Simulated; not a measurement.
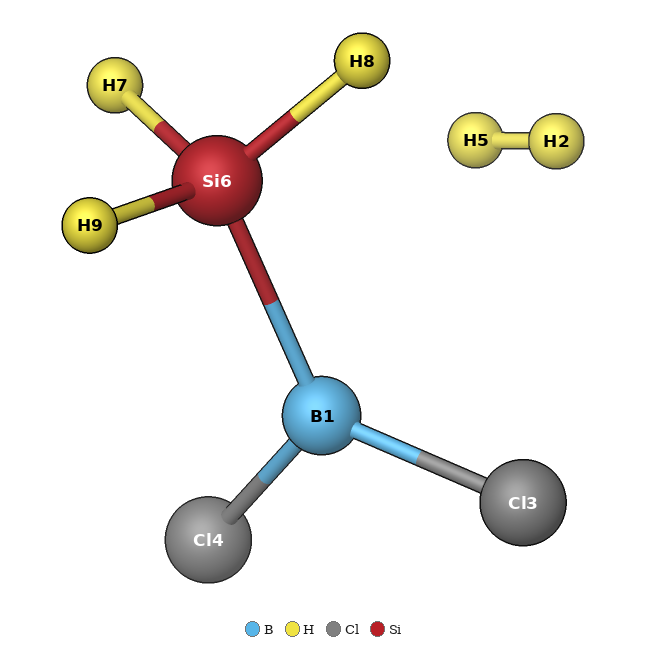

The computed structure is the end point of a PBE0-D4/def2-TZVP optimisation. No frequency run is at hand to confirm it as a minimum.

Give the bond lengths.

| bond | length (Å) |
| --- | --- |
| B1–Cl3 | 1.744 |
| B1–Cl4 | 1.744 |
| B1–Si6 | 2.019 |
| H2–H5 | 0.747 |
| Si6–H7 | 1.486 |
| Si6–H8 | 1.486 |
| Si6–H9 | 1.490 |

Time and hardware: the PBE0-D4/def2-TZVP run behind this (9 atoms in its input) took 2 min of wall time on 4 threads of Arm Neoverse V1. The host was shared with other jobs. The program was a development build.
